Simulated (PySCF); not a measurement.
## Run report: Al⁺, atomic calculation

System: Al⁺, configuration 1s2 2s2 2p6 3d2, multiplicity 3.
Method: unrestricted M06, aug-cc-pV(T+d)Z plus 1 even-tempered diffuse shell per l, non-relativistic, point nucleus (PySCF).

### The input
```python
from pyscf import gto, scf, dft, mp, cc
import basis_set_exchange as bse
mol = gto.M(atom="Al 0 0 0", charge=1, spin=2, symmetry="D2h",
            basis=gto.basis.parse(bse.get_basis("aug-cc-pV(T+d)Z", elements=["Al"], fmt="nwchem", augment_diffuse=1)))
mf = dft.UKS(mol, xc="M06")
mf.irrep_nelec = {'Ag': (3, 2), 'B1g': (1, 0), 'B1u': (1, 1), 'B2u': (1, 1), 'B3u': (1, 1)}
mf.kernel()
```

The script is an equivalent of what the driver set up; the driver started from orbitals of its own, so the log can be shorter than this script's would be, and it computed the properties (radii, ⟨L²⟩, response) afterwards. It held the occupations shell by shell, which the script's counts by irreducible representation don't always enforce.

### The program's output (extracts)
```
damping factor = 0
level_shift factor = 0
DIIS = <class 'pyscf.scf.diis.CDIIS'>
diis_start_cycle = 1
diis_space = 10
diis_damp = 0
SCF conv_tol = 1e-09
SCF conv_tol_grad = None
number electrons alpha = 7  beta = 5
XC functionals = M06
    Y. Zhao and D. G. Truhlar.,  Theor. Chem. Acc. 120, 215 (2008)
    Y. Zhao and D. G. Truhlar.,  Theor. Chem. Acc. 120, 215 (2008)
cycle= 1 E= -241.275474861034  delta_E= -0.0013  |g|= 0.00359  |ddm|= 0.134
cycle= 2 E= -241.275489047818  delta_E= -1.42e-05  |g|= 0.000886  |ddm|= 0.0233
cycle= 3 E= -241.275496979282  delta_E= -7.93e-06  |g|= 0.000673  |ddm|= 0.0163
cycle= 4 E= -241.275502167907  delta_E= -5.19e-06  |g|= 0.000464  |ddm|= 0.0141
cycle= 5 E= -241.275508971471  delta_E= -6.8e-06  |g|= 9.1e-05  |ddm|= 0.0371
cycle= 6 E= -241.275509110163  delta_E= -1.39e-07  |g|= 3.31e-05  |ddm|= 0.00427
cycle= 7 E= -241.275509126468  delta_E= -1.63e-08  |g|= 7.54e-06  |ddm|= 0.00204
cycle= 8 E= -241.27550912653  delta_E= -6.17e-11  |g|= 1.17e-05  |ddm|= 1.83e-05
converged SCF energy = -241.27550912653  <S^2> = 2.0000242  2S+1 = 3.0000161
```

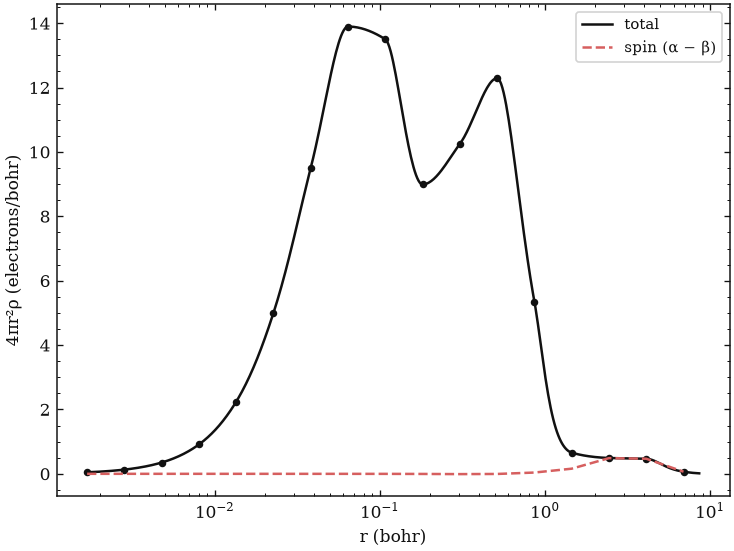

*Spherically averaged radial density 4πr²ρ of the mean field and its spin part; markers are the stored points, which are sparse, and the line is a monotone interpolation between them.*

The largest stored value is 13.9 electrons/bohr at r = 0.064 bohr. Root-mean-square radii of the shells: 1s 0.140, 2p 0.670, 2s 0.680, 3d 4.10 bohr.

### Summary

- outcome: converged
- total energy: −241.275509 hartree
- kinetic energy: 240.663098 hartree
- ⟨S²⟩: 2.000
- ⟨L²⟩: 11.98
- SCF iterations: 8
- hardware: 1 CPU thread, shared host
- CPU time: 84 s (integrals apart)

### Remarks

The driver held the occupations shell by shell, and empty s and p levels lie below the filled 3d. The script shown fixes the counts by irreducible representation only, so by itself it can fall to another configuration. This is not the ground configuration of the species. To bear in mind: unstable response matrix: no polarizability.
